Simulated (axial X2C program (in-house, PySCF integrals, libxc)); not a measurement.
# Run report: MoBr⁺, relativistic diatomic calculation

- system: MoBr⁺, single determinant with Ω = 2 (not the lowest found). The distance is the PBE0 minimum at charge 1.
- method: expectation values, HF and Kohn-Sham, two-component X2C with atomic mean-field Coulomb and Gaunt terms, Mo dyall-cv3z, Br dyall-cv3z (cores contracted) (axial X2C program (in-house, PySCF integrals, libxc))

**Input file**
```
{"zs": [42, 35], "q": 1, "bas": ["dyall-cv3z", "dyall-cv3z"], "r0": 2.52, "levels": ["PBE0", "HF", "BHandHLYP", "BP86", "PBE50"], "nst": 3}
```

The line is the task of a batch: nuclear charges, charge, bases, the levels to run, a first guess of the distance and further settings. This report covers the levels named above. The log is that of the reference distance, started from orbitals converged before.

Hardware: 1 thread of Arm Neoverse V1, 24 GiB of memory available, shared host.

Launched within a batch (the task file carries these settings):
```bash
python <driver script> task.json out
```

**The program's output**
```
two-component X2C + atomic mean field  PBE0
basis functions 256  fitting functions 1258  grid points 5798
iter        total energy     max residual
   1      -6651.418438522     6.99e-06
   2      -6651.418438526     5.65e-06
   3      -6651.418438527     3.64e-06
converged
one-electron -9849.53983705  Coulomb 3084.83096443  exact exchange -53.38381024  xc functional -163.57771286  nuclear repulsion 333.14368311  atomic mean-field constant -2.89172591
```

**Expectation values by level of theory**

| quantity | PBE0 | HF | BHandHLYP | BP86 | PBE50 |
| --- | --- | --- | --- | --- | --- |
| effective field for an electron dipole moment (GV/cm) | 0.407 | 1.25 | 0.446 | 0.257 | 0.568 |
| field gradient at the first nucleus (a.u.) | 0.629 | 1.00 | 0.757 | 0.423 | 0.791 |
| field gradient at the second nucleus (a.u.) | 3.57 | 2.92 | 3.24 | 3.42 | 3.53 |
| A∥/gI, first nucleus (MHz) | −437 | −623 | −445 | −356 | −488 |
| A∥/gI, second nucleus (MHz) | −50.9 | −42.4 | −38.9 | −60.2 | −43.7 |

Each column comes from one determinant with 2 or more unpaired spinors, which can mix states, in a basis with contracted cores. The levels disagree widely: the effective field runs from 0.257 to 1.25 GV/cm and the field gradient at the first nucleus runs from 0.423 to 1.00 a.u. They may not all have settled in the same state, and these values aren't reliable properties of the molecule.

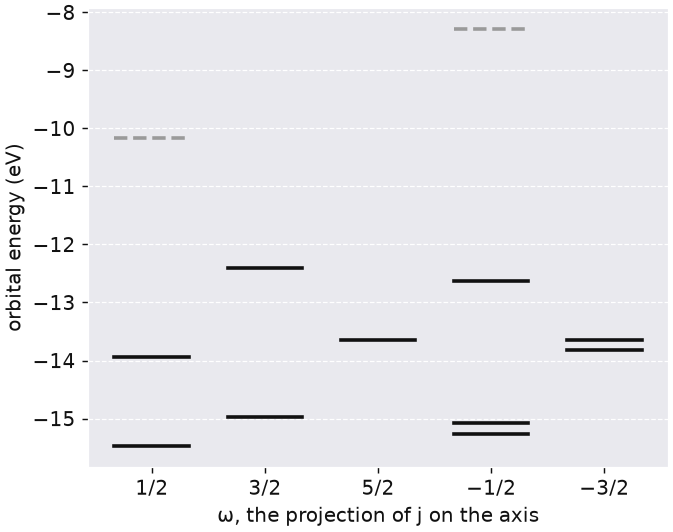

*Orbital energies (PBE0) near the frontier at 2.33 Å, filled (solid) and empty (dashed).*

The highest filled spinor (3/2; 49 % Br p, 39 % Mo d) lies at −12.41 eV, the lowest empty one (1/2; 49 % Mo d, 40 % Mo s) at −10.16 eV.

**Results in brief**

| quantity | value |
| --- | --- |
| outcome | converged; the levels of theory disagree widely |
| wall time | 6.1 s |
| peak memory | 0.53 GiB |
